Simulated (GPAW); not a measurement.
**Si K-edge XANES of CoSi2 (Fm-3m)**

Aim: the near-edge shape at the Si K edge of CoSi2 (Fm-3m), and what the core hole does to it.

Program: GPAW 26.7.0. Level of theory: X-ray absorption from dipole matrix elements to empty bands, plane-wave PAW PBE. Results are calculated unless marked as measured.

The database entry behind the starting cell differs from later determinations by our own check (0.1 to 0.3 % short, probably kX units), so it need not match the best structure at ambient conditions.

### 1. The starting structure

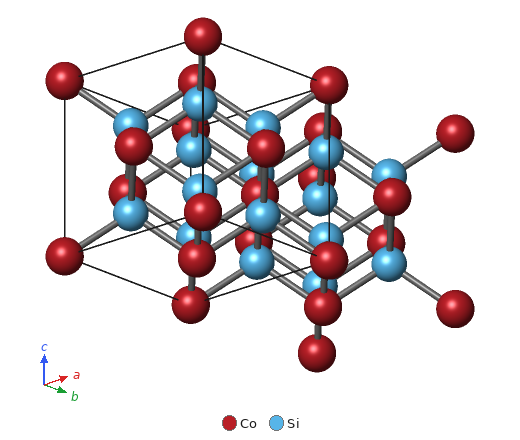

The cell as given, from a free direction (cobalt red, silicon blue). 1×2×1 cells are drawn. This picture shows the conventional cell, with its axes. Some periodic images of atoms are drawn too.

### 2. The field without a hole

A plain self-consistent run shows whether there is a gap and which moments survive; both decide the set-up of the core-hole run.

scf.py reads:

```python
import numpy as np
from ase import Atoms
from ase.parallel import parprint, paropen
from gpaw import GPAW, PW, FermiDirac, Mixer, MixerDif, setup_paths
from gpaw.test import gen
setup_paths.insert(0, '.')
gen('Si', name='nch1s', xcname='PBE', corehole=(1, 0, 0), write_xml=True)
from gpaw.mpi import world
world.barrier()

atoms = Atoms('CoSi2',
    cell=[[0, 2.678, 2.678],
     [2.678, 0, 2.678],
     [2.678, 2.678, 0]],
    scaled_positions=[[0, 0, 0],
     [0.75, 0.75, 0.75],
     [0.25, 0.25, 0.25]],
    magmoms=[3.0, 0.0, 0.0],
    pbc=True)
atoms.calc = calc = GPAW(legacy_gpaw=True, mode=PW(430, force_complex_dtype=True), xc='PBE', setups={1: 'nch1s'},
    kpts={'size': (8, 8, 8), 'gamma': True}, occupations=FermiDirac(0.05),
    charge=0, mixer=MixerDif(0.05, 8, 50), maxiter=150,
    convergence={'density': 0.0001, 'eigenstates': 1e-6}, txt='scf.txt')
energy = atoms.get_potential_energy() + calc.get_reference_energy()
ef = calc.get_fermi_level()
out = dict(energy=energy, fermi=ef, forces=atoms.get_forces().tolist(), magmoms=atoms.get_magnetic_moments().tolist())
parprint(f'all-electron energy {energy:.4f} eV, Fermi level {ef:.4f} eV')
ev = np.array([[calc.get_eigenvalues(k, s) for k in range(len(calc.get_ibz_k_points()))] for s in range(calc.get_number_of_spins())])
out['homo'], out['lumo'], out['counts'] = ev[ev < ef].max(), ev[ev > ef].min(), sorted(set((ev < ef).sum((0, 2)).tolist()))
out['filled'] = (ev[:, 0] < ef).sum(1).tolist()
import json
with paropen('out.json', 'w') as f:
    json.dump(out, f)
```

The run is started by

```console
$ OMP_NUM_THREADS=1 mpirun -n 4 gpaw python scf.py
```

Numbers of over 12 decimals in the logs are rounded to 6 here.

The program printed:

```text
Input parameters:
  convergence: {density: 0.0001,
                eigenstates: 1e-06}
  kpts: {gamma: True,
         size: (8, 8, 8)}
  maxiter: 150
  mixer: {backend: pulay,
          beta: 0.05,
          method: difference,
          nmaxold: 8,
          weight: 50}
  mode: {ecut: 430.0,
         force_complex_dtype: True,
         name: pw}
  occupations: {fixmagmom: False,
                name: fermi-dirac,
                width: 0.05}
  setups: {1: nch1s}
  xc: PBE

Initialize ...

[... PAW data sets ...]

Reference energy: -53675.398650  # eV

Spin-polarized calculation.
Initial magnetic moment: 3.000000

[... convergence settings ...]
Symmetries present (total): 24
  [... symmetry matrices ...]

512 k-points: 8 x 8 x 8 Monkhorst-Pack grid + [1/16,1/16,1/16]
29 k-points in the irreducible part of the Brillouin zone
       k-points in crystal coordinates                weights
   0:     0.00000000    0.00000000    0.00000000          1/512
   1:     0.12500000    0.12500000    0.00000000          6/512
   2:     0.12500000    0.12500000    0.12500000          8/512
   3:     0.25000000    0.12500000    0.12500000         12/512
   4:     0.25000000    0.25000000    0.00000000          6/512
   5:     0.25000000    0.25000000    0.12500000         24/512
   6:     0.25000000    0.25000000    0.25000000          8/512
   7:     0.37500000    0.25000000   -0.37500000         24/512
   8:     0.37500000    0.25000000    0.12500000         24/512
   9:     0.37500000    0.25000000    0.25000000         24/512
          ...
  28:     0.50000000    0.50000000    0.50000000          4/512

Wave functions: Plane wave expansion
  Cutoff energy: 430.000 eV
  Number of coefficients (min, max): 749, 791
  Pulay-stress correction: 0.000000 eV/Ang^3 (de/decut=0.000000)
  Using FFTW library
  Wavefunction extrapolation:
    Improved wavefunction reuse through dual PAW basis

Occupation numbers: Fermi-Dirac:
  width: 0.0500  # eV

Eigensolver
   Davidson(niter=2)

Densities:
  Coarse grid: 20*20*20 grid
  Fine grid: 40*40*40 grid
  Total Charge: 0.000000

Density mixing:
  Method: difference
  Backend: pulay
  Linear mixing parameter: 0.05
  old densities: 8
  Width of damping distribution: 1.1
  Damping of long wavelength oscillations: 50

[... Hamiltonian set-up ...]
Number of atoms: 3
Number of atomic orbitals: 17
Number of bands in calculation: 16
Number of valence electrons: 17
Bands to converge: occupied

... initialized

Initializing position-dependent things.

Density initialized from atomic densities
Creating initial wave functions:
  16 bands from LCAO basis set

                    Si

           Si

       Co

Atomic positions and initial magnetic moments

Positions:
   0 Co     0.000000    0.000000    0.000000    ( 0.0000,  0.0000,  3.0000)
   1 Si     4.017000    4.017000    4.017000    ( 0.0000,  0.0000,  0.0000)
   2 Si     1.339000    1.339000    1.339000    ( 0.0000,  0.0000,  0.0000)

Unit cell:
           periodic     x           y           z      points  spacing
  1. axis:    yes    0.000000    2.678000    2.678000    20     0.1546
  2. axis:    yes    2.678000    0.000000    2.678000    20     0.1546
  3. axis:    yes    2.678000    2.678000    0.000000    20     0.1546

  Lengths:   3.787264   3.787264   3.787264
  Angles:   60.000000  60.000000  60.000000

Effective grid spacing dv^(1/3) = 0.1687

iter:   1   -19.524440                   +3.0066
iter:   2   -20.387331   -0.55  -0.97    +1.2504
iter:   3   -20.388174   -0.94  -0.99    +0.1089
iter:   4   -20.373023   -1.85  -1.09    +0.1111
iter:   5   -20.249757   -1.78  -1.18    +0.0332
iter:   6   -20.251504   -3.27  -1.61    +0.0180
iter:   7   -20.255757c  -4.16  -1.61    +0.0052
iter:   8   -20.207188   -2.75  -1.57    +0.0028
iter:   9   -20.207627   -3.85  -2.88    -0.0001
iter:  10   -20.207176c  -4.66  -2.73    +0.0001
iter:  11   -20.206904c  -4.89  -2.82    +0.0001
iter:  12   -20.206900c  -5.50  -3.25    +0.0000
iter:  13   -20.206933c  -5.92  -3.58    -0.0000
iter:  14   -20.206905c  -6.17c -3.58    -0.0000
iter:  15   -20.206906c  -8.03c -4.15c   -0.0000

Converged after 15 iterations.

Dipole moment: (0.000000, 0.000000, 0.000000) |e|*Ang

Total magnetic moment: (0.000000, 0.000000, -0.000003)
Local magnetic moments:
   0 Co ( 0.000000,  0.000000, -0.000003)
   1 Si ( 0.000000,  0.000000,  0.000000)
   2 Si ( 0.000000,  0.000000,  0.000000)

Energy contributions relative to reference atoms: (reference = -53675.398650)

Kinetic:        +18.423303
Potential:      -13.280137
External:        +0.000000
XC:             -25.683745
Entropy (-ST):   -0.008632
Local:           +0.337990
SIC:             +0.000000
--------------------------
Free energy:    -20.211222
Extrapolated:   -20.206906

Spin contamination: 0.000001 electrons
Showing only first 2 kpts
                      Up                     Down
 Kpt  Band  Eigenvalues  Occupancy  Eigenvalues  Occupancy
  0     6     10.41759    0.00000     10.41759    0.00000
  0     7     13.07269    0.00000     13.07268    0.00000
  0     8     13.07269    0.00000     13.07268    0.00000
  0     9     13.07269    0.00000     13.07269    0.00000

  1     6     10.75174    0.00000     10.75174    0.00000
  1     7     11.00081    0.00000     11.00081    0.00000
  1     8     11.00081    0.00000     11.00081    0.00000
  1     9     11.84830    0.00000     11.84830    0.00000

Fermi level: 9.62698

No gap
No difference between direct/indirect transitions

Forces in eV/Ang:
  0 Co    0.00000    0.00000    0.00000
  1 Si   -0.00000    0.00000    0.00000
  2 Si   -0.00000    0.00000   -0.00000
Scalar-relativistic atomic PBE calculation for Si (Silicon, Z=14)
Core hole in 1s state (1s occupation: 2.0)
450 radial gridpoints.
|------------------------------------------------|
|------------------------------------------------|
[... the atom generator's iteration count ...]

Energy contributions:
-------------------------
Kinetic:     +290.505138
XC:           -20.648327
Potential:   -559.674629
-------------------------
Total:       -289.817817

state      eigenvalue         ekin         rmax
-----------------------------------------------
1s^2.0 :   -65.623113    92.786473        0.073
2s^2.0 :    -5.126087    13.134468        0.455
2p^6.0 :    -3.511732    12.248328        0.388
3s^2.0 :    -0.397334     1.579131        1.789
3p^2.0 :    -0.149969     1.007513        2.155
-----------------------------------------------
(units: Bohr and Hartree)

Generating PAW setup
Kinetic energy of the core from tauc = 285.948705
Cutoffs:
rc(s)=2.000
rc(p)=2.000
rc(d)=2.000
rc(vbar)=1.800
rc(comp)=2.000
rc(nct)=2.000

Kinetic energy of the core states: 285.331851
Charge: 0.0
Core electrons: 10.0
Valence electrons: 4.0
Pseudo-core charge: 0.181389
Shape function alpha=2.500
Pseudo-electron charge 4.411452
state    eigenvalue         norm
--------------------------------
3s(2) :    -0.397334     1.109262
*s    :     0.602666
3p(2) :    -0.149969     1.005769
*p    :     0.850031
*d    :     0.000000
--------------------------------

Diagonalizing with gridspacing h=0.050

state   all-electron     PAW
-------------------------------
3s:      -0.397334    -0.397486
3p:      -0.149969    -0.150100
*d:                    0.031888
*f:                    0.068154
-------------------------------
all-electron energy -53695.6056 eV, Fermi level 9.6270 eV
```

Run time: 6.6 s. Hardware: 4 MPI ranks of Intel Xeon 6975P-C (Granite Rapids), shared host; peak memory 0.21 GiB.

The mesh shows no gap, so the system is treated as a metal and the core electron is put at the Fermi level (neutral cell).

### 3. Spectrum without a core hole, Si atom 2

This cheap baseline ignores the attraction of the hole: it shows the absorber's empty states as they are in the ground state. The data set with a hole of occupation 0 only carries the core orbital.

The absorber has 4 Co at 2.32 Å and 6 Si at 2.68 Å (10-fold, site symmetry -43m).

xas.py reads:

```python
import numpy as np
from ase import Atoms
from ase.parallel import parprint, paropen
from gpaw import GPAW, PW, FermiDirac, Mixer, MixerDif, setup_paths
from gpaw.test import gen
setup_paths.insert(0, '.')
gen('Si', name='nch1s', xcname='PBE', corehole=(1, 0, 0), write_xml=True)
from gpaw.mpi import world
world.barrier()

atoms = Atoms('CoSi2',
    cell=[[0, 2.678, 2.678],
     [2.678, 0, 2.678],
     [2.678, 2.678, 0]],
    scaled_positions=[[0, 0, 0],
     [0.75, 0.75, 0.75],
     [0.25, 0.25, 0.25]],
    magmoms=[3.0, 0.0, 0.0],
    pbc=True)
atoms.calc = calc = GPAW(legacy_gpaw=True, mode=PW(430, force_complex_dtype=True), xc='PBE', setups={1: 'nch1s'},
    kpts={'size': (11, 11, 11), 'gamma': True}, occupations=FermiDirac(0.1),
    charge=0, mixer=MixerDif(0.05, 8, 50), maxiter=150,
    convergence={'density': 0.0001, 'eigenstates': 1e-6}, txt='scf.txt')
energy = atoms.get_potential_energy() + calc.get_reference_energy()
ef = calc.get_fermi_level()
out = dict(energy=energy, fermi=ef, forces=atoms.get_forces().tolist(), magmoms=atoms.get_magnetic_moments().tolist())
parprint(f'all-electron energy {energy:.4f} eV, Fermi level {ef:.4f} eV')
ev = np.array([[calc.get_eigenvalues(k, s) for k in range(len(calc.get_ibz_k_points()))] for s in range(calc.get_number_of_spins())])
out['homo'], out['lumo'], out['counts'] = ev[ev < ef].max(), ev[ev > ef].min(), sorted(set((ev < ef).sum((0, 2)).tolist()))
out['filled'] = (ev[:, 0] < ef).sum(1).tolist()

from ase.units import Ha
from gpaw.xas import dipole_matrix_elements
nb = int(calc.get_number_of_electrons() / 2) + 31
top = nb
nscf = calc.fixed_density(kpts={'size': (7, 7, 7), 'gamma': True},
    convergence={'eigenstates': 1.0}, txt='nscf.txt')
nscf.diagonalize_full_hamiltonian(nbands=nb)
cell = atoms.cell.array
ops = [cell.T @ U.T @ np.linalg.inv(cell.T) for U in nscf.wfs.kd.symmetry.op_scc]
E = np.arange(-25, 34, 0.1)
fwhm = np.interp(E, [4, 25], [0.9, 3.5])
Y, X, zero, highest = 0, 0, 1e9, 1e9
for spin in range(nscf.get_number_of_spins()):
    wfs = nscf.wfs
    mine = wfs.bd.get_slice()  # this rank's bands
    A = dipole_matrix_elements(wfs.setups[1])
    eps = np.zeros((wfs.kd.nibzkpts, nb))
    d = np.zeros((3, A.shape[1], wfs.kd.nibzkpts, nb), complex)
    for kpt in wfs.kpt_u:
        if kpt.s == spin and 1 in kpt.P_ani:
            eps[kpt.k, mine] = kpt.eps_n * Ha
            d[:, :, kpt.k, mine] = (kpt.weight * wfs.nspins / 2) ** 0.5 * np.inner(A, kpt.P_ani[1])
    world.sum(eps)
    world.sum(d)
    T = np.einsum('amkn,bmkn->abkn', d, d.conj()).real
    T = sum(np.einsum('ai,ijkn,bj->abkn', R, T, R) for R in ops) / len(ops)
    empty = eps > ef
    zero, highest = min(zero, eps[empty].min()), min(highest, eps[:, top - 1].min())
    lines = [(eps, T, empty)] if spin == 0 else lines + [(eps, T, empty)]
for eps, T, empty in lines:
    f = np.einsum('aakn->akn', T).reshape(3, -1)
    x = eps.ravel() - zero
    w = np.interp(x, E, fwhm) / 2.35482
    g = np.exp(-0.5 * ((E[:, None] - x) / w) ** 2) / (w * (2 * np.pi) ** 0.5)
    Y = Y + (f * empty.ravel()) @ g.T
    X = X + (f * ~empty.ravel()) @ g.T
out.update(E=E.round(2).tolist(), xas=Y.tolist(), xes=X.tolist(), zero=zero, valid=highest - zero, nk=len(eps), nb=nb)
for i in range(0, len(E), 10):
    parprint(f'{E[i]:7.2f}', *(f'{v:10.3e}' for v in Y[:, i]))
import json
with paropen('out.json', 'w') as f:
    json.dump(out, f)
```

The run is started by

```console
$ OMP_NUM_THREADS=1 mpirun -n 4 gpaw python xas.py
```

The program printed:

```text
Input parameters:
  convergence: {density: 0.0001,
                eigenstates: 1e-06}
  kpts: {gamma: True,
         size: (11, 11, 11)}
  maxiter: 150
  mixer: {backend: pulay,
          beta: 0.05,
          method: difference,
          nmaxold: 8,
          weight: 50}
  mode: {ecut: 430.0,
         force_complex_dtype: True,
         name: pw}
  occupations: {fixmagmom: False,
                name: fermi-dirac,
[...]
3s:      -0.397334    -0.397486
3p:      -0.149969    -0.150100
*d:                    0.031888
*f:                    0.068154
-------------------------------
all-electron energy -53695.6078 eV, Fermi level 9.6656 eV
 -25.00 6.020e-254 6.020e-254 6.020e-254
 -24.00 3.674e-244 3.674e-244 3.674e-244
 -23.00 1.432e-234 1.432e-234 1.432e-234
 -22.00 3.565e-225 3.565e-225 3.565e-225
[...]
32.00  8.976e-06  8.976e-06  8.976e-06
  33.00  9.462e-06  9.462e-06  9.462e-06
[key lines of the parts left out:]
Converged after 15 iterations.
Dipole moment: (-0.000000, -0.000000, -0.000000) |e|*Ang
Free energy:    -20.226403
Fermi level: 9.66555
```

It took 16 s on 4 MPI ranks; peak memory 0.3 GiB.

The Si K spectrum, Si atom 2, no core hole (energy from the lowest empty level; intensity scaled to a mean of 1 over the first 20 eV):

```csv
E (eV),intensity
-2.0,0.00
-0.5,0.07
1.0,0.25
2.5,0.67
4.0,1.29
5.5,1.49
7.0,1.46
8.5,1.51
10.0,1.18
11.5,0.69
13.0,0.88
14.5,1.00
16.0,0.86
17.5,1.00
19.0,0.96
20.5,1.00
22.0,0.85
23.5,0.72
25.0,0.62
26.5,0.50
28.0,0.49
29.5,0.59
31.0,0.71
```

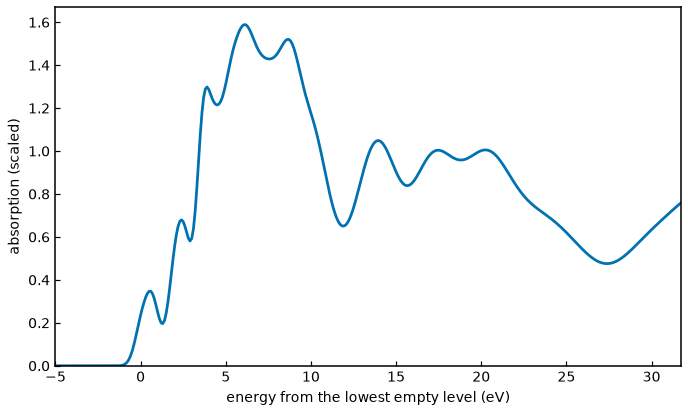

The Si K edge, Si atom 2, no core hole: main maxima at 3.9, 6.1 and 8.7 eV.

Main maxima below 24 eV (height): 0.5 eV (0.35), 3.9 eV (1.30), 6.1 eV (1.59), 8.7 eV (1.52), 13.9 eV (1.05), 17.5 eV (1.00) and 20.2 eV (1.01). A K edge sees empty p states on the absorber.

The same matrix elements for filled bands give the Si K emission of Si atom 2 (ground-state approximation; energy from the lowest empty level, largest value 1):

```
E (eV)  emission
 -24.0      0.00
 -22.5      0.00
 -21.0      0.00
 -19.5      0.00
 -18.0      0.00
 -16.5      0.00
 -15.0      0.00
 -13.5      0.00
 -12.0      0.01
 -10.5      0.04
  -9.0      0.07
  -7.5      0.10
  -6.0      0.27
  -4.5      0.70
  -3.0      0.52
  -1.5      0.31
   0.0      0.16
   1.5      0.00
   3.0      0.00
```

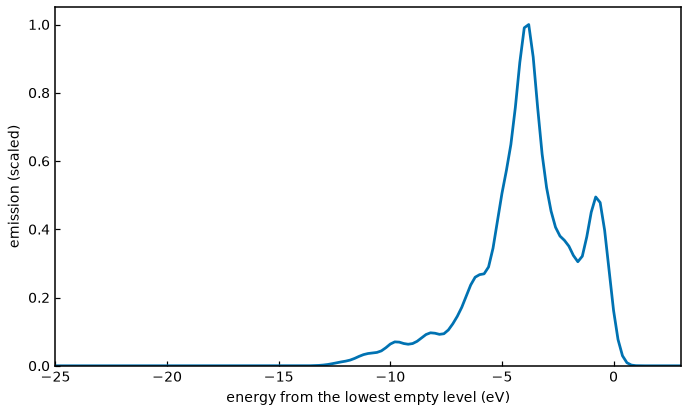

X-ray emission from the filled bands.

Emission maxima: -3.8 eV (1.00) and -0.8 eV (0.49).

### 4. Supercell without a hole, the energy reference

The photon energy needs a difference of total energies, so the cell and mesh of the coming hole run are first run without a hole.

scf.py: that of step 2 with these lines changed.

```diff
@@ -10,13 +10,28 @@
 
-atoms = Atoms('CoSi2',
-    cell=[[0, 2.678, 2.678],
-     [2.678, 0, 2.678],
-     [2.678, 2.678, 0]],
+atoms = Atoms('Co6Si12',
+    cell=[[-5.356, -2.678, -2.678],
+     [2.678, -5.356, 2.678],
+     [-5.356, 2.678, 2.678]],
     scaled_positions=[[0, 0, 0],
-     [0.75, 0.75, 0.75],
-     [0.25, 0.25, 0.25]],
-    magmoms=[3.0, 0.0, 0.0],
+     [0.5, 0.33333333, 0.16666667],
+     [0, 0.66666667, 0.33333333],
+     [0, 0.33333333, 0.66666667],
+     [0.5, 0, 0.5],
+     [0.5, 0.66666667, 0.83333333],
+     [0.875, 0, 0.375],
+     [0.375, 0.33333333, 0.54166667],
+     [0.875, 0.66666667, 0.70833333],
+     [0.875, 0.33333333, 0.04166667],
+     [0.375, 0, 0.875],
+     [0.375, 0.66666667, 0.20833333],
+     [0.625, 0, 0.125],
+     [0.125, 0.33333333, 0.29166667],
+     [0.625, 0.66666667, 0.45833333],
+     [0.625, 0.33333333, 0.79166667],
+     [0.125, 0, 0.625],
+     [0.125, 0.66666667, 0.95833333]],
+    magmoms=[3.0, 3.0, 3.0, 3.0, 3.0, 3.0, 0.0, 0.0, 0.0, 0.0, 0.0, 0.0, 0.0, 0.0, 0.0, 0.0, 0.0, 0.0],
     pbc=True)
-atoms.calc = calc = GPAW(legacy_gpaw=True, mode=PW(430, force_complex_dtype=True), xc='PBE', setups={1: 'nch1s'},
-    kpts={'size': (8, 8, 8), 'gamma': True}, occupations=FermiDirac(0.05),
+atoms.calc = calc = GPAW(legacy_gpaw=True, mode=PW(430, force_complex_dtype=True), xc='PBE', setups={6: 'nch1s'},
+    kpts={'size': (3, 3, 3), 'gamma': True}, occupations=FermiDirac(0.1),
     charge=0, mixer=MixerDif(0.05, 8, 50), maxiter=150,
```

The run is started by

```console
$ OMP_NUM_THREADS=1 mpirun -n 4 gpaw python scf.py
```

The program printed:

```text
Input parameters:
  convergence: {density: 0.0001,
                eigenstates: 1e-06}
  kpts: {gamma: True,
         size: (3, 3, 3)}
  maxiter: 150
  mixer: {backend: pulay,
          beta: 0.05,
          method: difference,
          nmaxold: 8,
          weight: 50}
  mode: {ecut: 430.0,
         force_complex_dtype: True,
         name: pw}
  occupations: {fixmagmom: False,
                name: fermi-dirac,
[...]
3s(2) :    -0.397334     1.109262
*s    :     0.602666
3p(2) :    -0.149969     1.005769
*p    :     0.850031
*d    :     0.000000
--------------------------------

Diagonalizing with gridspacing h=0.050

state   all-electron     PAW
-------------------------------
3s:      -0.397334    -0.397486
3p:      -0.149969    -0.150100
*d:                    0.031888
*f:                    0.068154
-------------------------------
all-electron energy -322173.6349 eV, Fermi level 9.7988 eV
[key lines of the parts left out:]
Converged after 15 iterations.
Dipole moment: (0.000000, 0.000000, 0.000000) |e|*Ang
Free energy:   -121.347145
Fermi level: 9.79881
```

It took 35 s on 4 MPI ranks; peak memory 0.35 GiB.

Reference energy: -322173.635 eV with the cores included.

[end of part 1 of 3]

[Banner, clock and machine lines of the logs are left out without a mark of their own.]

[Logs are printed without paths, hosts, clocks, repeated set-up lines and the standing remarks that a program may print on its own settings, such as how far it seeks lower states.]

[Hosts, paths, dates, database ids (printed as entryN), source tags and the programs' standing remarks are cut or masked in the printed files.]

[Lists of maxima count a maximum above −3 eV only where it reaches 4 % of the highest in the window and stands out from its surroundings by 2 % of it (1.5 % where it reaches 55 %); shoulders and weaker maxima are passed over, and of the rest the first, up to two pre-edge ones and the few strongest are named.]
